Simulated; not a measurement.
**C4H10O2: geometry at several levels**

Wanted for C4H10O2: geometry at several levels.

Method: the levels named in each step.

**1. The structure to begin with**

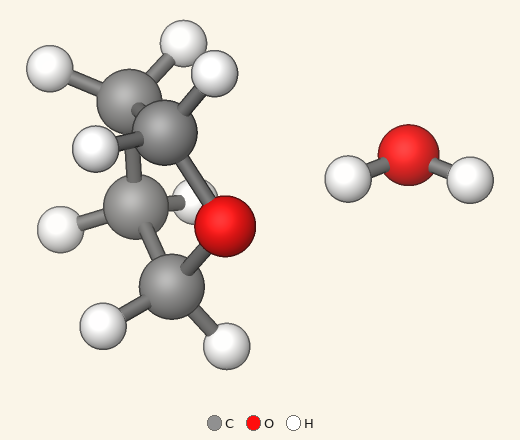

The starting structure, seen from a chosen angle (carbon grey, oxygen red, hydrogen white).

As a file:

```xyz
16

C    -0.6281    0.5143    1.2873
C     0.4431    1.3589    0.5735
C     1.3759    0.3043   -0.0452
O     0.6026   -0.8749   -0.1558
C    -0.1716   -0.9293    1.0266
O    -1.3705   -0.1787   -2.1204
H    -1.6064    0.6854    0.8418
H    -0.6866    0.7253    2.3530
H     0.9827    2.0103    1.2579
H    -0.0083    1.9689   -0.2068
H     2.2383    0.1161    0.6100
H     1.7334    0.5644   -1.0412
H    -0.9918   -1.6266    0.8579
H     0.4501   -1.2959    1.8558
H    -0.6860   -0.4289   -1.4815
H    -1.3811   -0.8692   -2.7847
```

**2. A rough first relaxation, PBE-D4/def2-SVP**

Contents of input.yaml:

```yaml
crystal:
  periodic: [false, false, false]
  atoms:
    - { symbol: C, position_ang: [-0.6281, 0.51435, 1.28733] }
    - { symbol: C, position_ang: [0.44315, 1.35891, 0.57353] }
    - { symbol: C, position_ang: [1.37586, 0.30425, -0.04516] }
    - { symbol: O, position_ang: [0.60255, -0.87485, -0.15579] }
    - { symbol: C, position_ang: [-0.17164, -0.9293, 1.02657] }
    - { symbol: O, position_ang: [-1.3705, -0.17872, -2.12041] }
    - { symbol: H, position_ang: [-1.60642, 0.68542, 0.84176] }
    - { symbol: H, position_ang: [-0.68661, 0.72526, 2.35299] }
    - { symbol: H, position_ang: [0.98269, 2.01031, 1.25794] }
    - { symbol: H, position_ang: [-0.0083, 1.96894, -0.20682] }
    - { symbol: H, position_ang: [2.23833, 0.1161, 0.61002] }
    - { symbol: H, position_ang: [1.73338, 0.56443, -1.04119] }
    - { symbol: H, position_ang: [-0.99183, -1.62661, 0.85787] }
    - { symbol: H, position_ang: [0.45007, -1.29591, 1.85583] }
    - { symbol: H, position_ang: [-0.68604, -0.42885, -1.48154] }
    - { symbol: H, position_ang: [-1.38105, -0.86922, -2.78471] }
basis:
  gaussian: { orbitals: def2-SVP }
hamiltonian:
  xc: pbe
  dispersion: d4
relax:
  f_tol: 0.03
  max_steps: 200
```

Launch:

```bash
$ dft run input.yaml --threads 4 --pin off --max-ram 10240MiB --backend cpu --events-out ev --progress --plain --runs-dir out
```

Standard output (excerpt; [...] marks lines left out):

```text
Warning: RAYON_NUM_THREADS=4 ignored (pool sized by the plan → 4); use --threads N
[...]
Functional definition: PBE
[...]
1498 factors; their error is unknown
[...]
mean field -8388.22958352 eV, -308.2617514481 hartree, gradient 4.4e-5 eV, S^2 0.000000; 0 other end points of the search recorded, 0 dependent functions left out
[...]
reference -8388.22961813 eV, -308.2617527200 hartree; 25, 25 occupied and 109, 109 virtual orbitals, 1498 factors
relax step   1: F+E_penalty+E_count = -8388.52903362 eV  Δ(F+E_penalty+E_count) = +0.000e0 eV  max|allowed force component| = 1.058e0 eV/Å  Δτ_max = 0.0000 Å  (29 SCF iters, accepted)
[...]
Atom 8 at     0.897521     2.071708     1.200883 Å, force    -0.000334     0.000087     0.000079 eV/Å
Atom 9 at     0.018911     1.911970    -0.355612 Å, force     0.000623     0.001288     0.000021 eV/Å
Atom 10 at     2.268627     0.142432     0.754035 Å, force     0.000356    -0.000076     0.000965 eV/Å
Atom 11 at     1.934258     0.557813    -0.969133 Å, force     0.001219     0.000486     0.000325 eV/Å
Atom 12 at    -0.955534    -1.696954     0.724322 Å, force    -0.000727    -0.000613     0.000496 eV/Å
Atom 13 at     0.405263    -1.321576     1.846869 Å, force    -0.000923    -0.000934    -0.000472 eV/Å
Atom 14 at    -0.504566    -0.476266    -1.501578 Å, force    -0.000643     0.001390    -0.004579 eV/Å
Atom 15 at    -1.840484    -0.736279    -2.211450 Å, force    -0.002160    -0.002028     0.004907 eV/Å
Dipole moment:     0.048504    -0.134875     0.300920 e Å
```

Run time: 51 s. Hardware: 4 threads of Arm Neoverse N1, shared host; peak memory 0.18 GiB.

The steps of the relaxation:

```
step  E - E(step 1) (eV)  largest force component (eV/Å)
   1              0.0000                          1.0576
   2             -0.0854                          0.7550
   3             -0.1165                          0.5250
   4             -0.1116                          0.4589
   5             -0.1248                          0.0657
   6             -0.1257                          0.0592
   7             -0.1235                          0.2378
   8             -0.1264                          0.0243
   9             -0.1266                          0.1215
  10             -0.1271                          0.0540
  11             -0.1280                          0.0065
  12             -0.1286                          0.1133
  13             -0.1287                          0.2060
  14             -0.1302                          0.0133
  15             -0.1308                          0.0371
  16             -0.1290                          0.3368
  17             -0.1305                          0.0528
  18             -0.1309                          0.0049
```

Step 1 is the start. Steps 4, 7, 16, 17 were tried and not accepted.

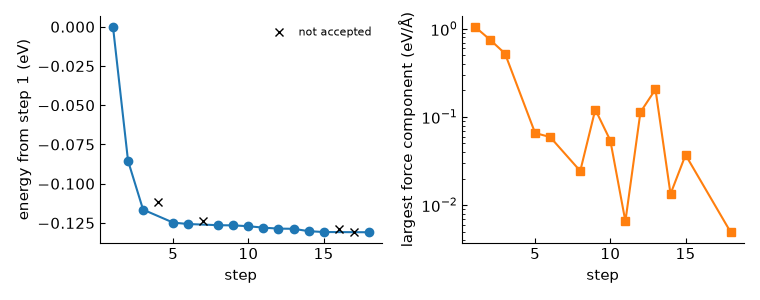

Energy and largest force along the relaxation.

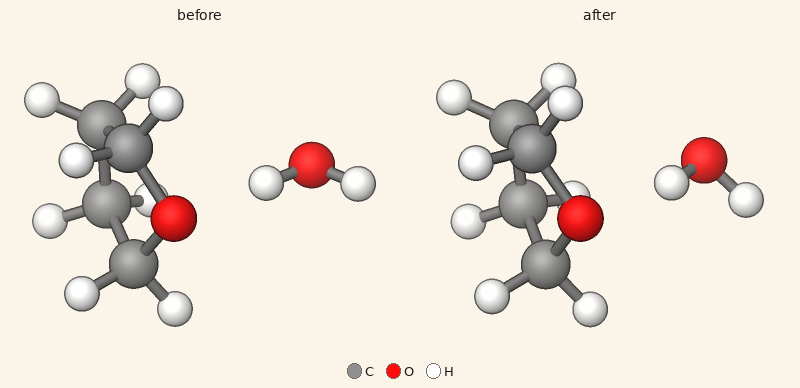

Before and after, at one scale.

Before: Bond lengths (14 of 15 bonds, heavy atoms first): C1–C2 1.540 Å, C2–C3 1.538 Å, C3–O4 1.414 Å, C1–C5 1.536 Å, O4–C5 1.414 Å, C1–H7 1.089 Å, C1–H8 1.088 Å, C2–H9 1.088 Å, C2–H10 1.089 Å, C3–H11 1.099 Å, C3–H12 1.090 Å, C5–H13 1.090 Å, C5–H14 1.099 Å, O6–H15 0.969 Å. Angles (14 of 26 angles, heavy atoms first): C1–C2–C3 103.4°, C2–C1–C5 103.3°, C2–C3–O4 105.8°, C3–O4–C5 105.4°, C1–C5–O4 105.6°, C1–C2–H9 112.4°, C1–C2–H10 110.6°, C3–C2–H9 111.3°, C3–C2–H10 110.3°, C2–C1–H7 110.4°, C2–C1–H8 112.7°, C5–C1–H7 110.2°, C5–C1–H8 111.4°, C2–C3–H11 110.7°.

After: Bond lengths (14 of 15 bonds, heavy atoms first): C1–C2 1.554 Å, C2–C3 1.542 Å, C3–O4 1.432 Å, C1–C5 1.542 Å, O4–C5 1.432 Å, C1–H7 1.106 Å, C1–H8 1.108 Å, C2–H9 1.108 Å, C2–H10 1.107 Å, C3–H11 1.117 Å, C3–H12 1.107 Å, C5–H13 1.108 Å, C5–H14 1.117 Å, O6–H15 0.987 Å. Angles (14 of 26 angles, heavy atoms first): C1–C2–C3 103.4°, C2–C1–C5 103.4°, C2–C3–O4 105.5°, C3–O4–C5 104.7°, C1–C5–O4 105.6°, C1–C2–H9 113.2°, C1–C2–H10 109.9°, C3–C2–H9 111.8°, C3–C2–H10 110.2°, C2–C1–H7 109.5°, C2–C1–H8 113.3°, C5–C1–H7 109.5°, C5–C1–H8 112.0°, C2–C3–H11 111.2°.

**3. Relaxation, HF/STO-3G**

Contents of input.yaml:

```yaml
crystal:
  periodic: [false, false, false]
  atoms:
    - { symbol: C, position_ang: [-0.66986992, 0.47944006, 1.15520835] }
    - { symbol: C, position_ang: [0.43856854, 1.34816372, 0.49905044] }
    - { symbol: C, position_ang: [1.46117671, 0.30755625, 0.00033388] }
    - { symbol: O, position_ang: [0.71904477, -0.90469824, -0.17576782] }
    - { symbol: C, position_ang: [-0.15967246, -0.96135264, 0.95336622] }
    - { symbol: O, position_ang: [-1.26479457, -0.00667387, -1.92150241] }
    - { symbol: H, position_ang: [-1.6189361, 0.61469758, 0.60423779] }
    - { symbol: H, position_ang: [-0.83397167, 0.71452928, 2.2249567] }
    - { symbol: H, position_ang: [0.89752069, 2.07170793, 1.2008828] }
    - { symbol: H, position_ang: [0.01891106, 1.91197014, -0.35561156] }
    - { symbol: H, position_ang: [2.26862653, 0.14243223, 0.75403518] }
    - { symbol: H, position_ang: [1.93425806, 0.55781255, -0.96913257] }
    - { symbol: H, position_ang: [-0.9555341, -1.69695432, 0.72432224] }
    - { symbol: H, position_ang: [0.40526275, -1.3215764, 1.84686862] }
    - { symbol: H, position_ang: [-0.50456603, -0.47626563, -1.50157798] }
    - { symbol: H, position_ang: [-1.84048428, -0.73627866, -2.21144987] }
basis:
  gaussian: { orbitals: STO-3G }
hamiltonian:
  xc: hf
relax:
  f_tol: 0.004
  max_steps: 150
```

Launch:

```bash
$ dft run input.yaml --threads 4 --pin off --max-ram 10240MiB --backend cpu --events-out ev --progress --plain --runs-dir out
```

Standard output (excerpt; [...] marks lines left out):

```text
Warning: RAYON_NUM_THREADS=4 ignored (pool sized by the plan → 4); use --threads N
[...]
Functional definition: HF
[...]
624 factors; integrals over basis functions are off by at most 1.3e-5 eV
[...]
mean field -8248.26969017 eV, -303.1183202358 hartree, gradient 7.2e-5 eV, S^2 0.000000; 0 other end points of the search recorded, 0 dependent functions left out
[...]
reference -8248.26969017 eV, -303.1183202358 hartree; 25, 25 occupied and 15, 15 virtual orbitals, 624 factors
[...]
Atom 11 at     1.500508     0.769066    -1.115902 Å, force     0.000165    -0.000027     0.000005 eV/Å
Atom 12 at    -1.304161    -1.331866     0.812036 Å, force    -0.000088     0.000015    -0.000010 eV/Å
Atom 13 at     0.234893    -1.400853     1.692675 Å, force    -0.000183     0.000008     0.000027 eV/Å
Atom 14 at    -0.692328    -0.665188    -1.721491 Å, force    -0.000474     0.000345    -0.000544 eV/Å
Atom 15 at    -0.928892    -1.494498    -2.971166 Å, force    -0.000064    -0.000321    -0.000430 eV/Å
Dipole moment:     0.330266     0.022972     0.505892 e Å
```

Run time: 20 s. Hardware: 4 threads of Arm Neoverse N1, shared host; peak memory 0.093 GiB.

The steps of the relaxation:

| step | energy from step 1 (eV) | largest force component (eV/Å) |
| --- | --- | --- |
| 1 | 0.0000 | 1.4134 |
| 2 | -0.1227 | 0.3646 |
| 3 | -0.1398 | 0.3968 |
| 4 | -0.1543 | 0.3839 |
| 5 | -0.1647 | 0.3959 |
| 6 | -0.1173 | 1.0752 |
| 7 | -0.1717 | 0.0704 |
| 8 | -0.1751 | 0.1162 |
| 9 | -0.1779 | 0.2786 |
| 10 | -0.1799 | 0.3088 |
| 11 | -0.1329 | 0.7916 |
| 12 | -0.1824 | 0.0581 |
| 13 | -0.1757 | 0.5878 |
| 14 | -0.1832 | 0.0285 |
| 15 | -0.1836 | 0.1258 |
| 16 | -0.1834 | 0.1774 |
| 17 | -0.1839 | 0.0830 |
| 18 | -0.1843 | 0.0137 |
| 19 | -0.1845 | 0.1077 |
| 20 | -0.1846 | 0.1414 |
| 21 | -0.1849 | 0.0149 |
| 22 | -0.1849 | 0.0110 |
| 23 | -0.1849 | 0.0056 |
| 24 | -0.1849 | 0.0094 |
| 25 | -0.1850 | 0.0044 |
| 26 | -0.1850 | 0.0009 |

Step 1 is the start. Steps 6, 11, 13, 16 were tried and not accepted.

Before: Bond lengths (14 of 15 bonds, heavy atoms first): C1–C2 1.554 Å, C2–C3 1.542 Å, C3–O4 1.432 Å, C1–C5 1.542 Å, O4–C5 1.432 Å, C1–H7 1.106 Å, C1–H8 1.108 Å, C2–H9 1.108 Å, C2–H10 1.107 Å, C3–H11 1.117 Å, C3–H12 1.107 Å, C5–H13 1.108 Å, C5–H14 1.117 Å, O6–H15 0.987 Å. Angles (14 of 26 angles, heavy atoms first): C1–C2–C3 103.4°, C2–C1–C5 103.4°, C2–C3–O4 105.5°, C3–O4–C5 104.7°, C1–C5–O4 105.6°, C1–C2–H9 113.2°, C1–C2–H10 109.9°, C3–C2–H9 111.8°, C3–C2–H10 110.2°, C2–C1–H7 109.5°, C2–C1–H8 113.3°, C5–C1–H7 109.5°, C5–C1–H8 112.0°, C2–C3–H11 111.2°.

After: Bond lengths (14 of 15 bonds, heavy atoms first): C1–C2 1.552 Å, C2–C3 1.553 Å, C3–O4 1.440 Å, C1–C5 1.552 Å, O4–C5 1.440 Å, C1–H7 1.086 Å, C1–H8 1.086 Å, C2–H9 1.086 Å, C2–H10 1.086 Å, C3–H11 1.096 Å, C3–H12 1.092 Å, C5–H13 1.092 Å, C5–H14 1.096 Å, O6–H15 0.989 Å. Angles (14 of 26 angles, heavy atoms first): C1–C2–C3 103.8°, C2–C1–C5 103.8°, C2–C3–O4 106.8°, C3–O4–C5 105.6°, C1–C5–O4 106.8°, C1–C2–H9 112.1°, C1–C2–H10 110.9°, C3–C2–H9 111.1°, C3–C2–H10 110.7°, C2–C1–H7 110.9°, C2–C1–H8 112.1°, C5–C1–H7 110.7°, C5–C1–H8 111.1°, C2–C3–H11 110.5°.

(Part 1 of 3 ends here.)
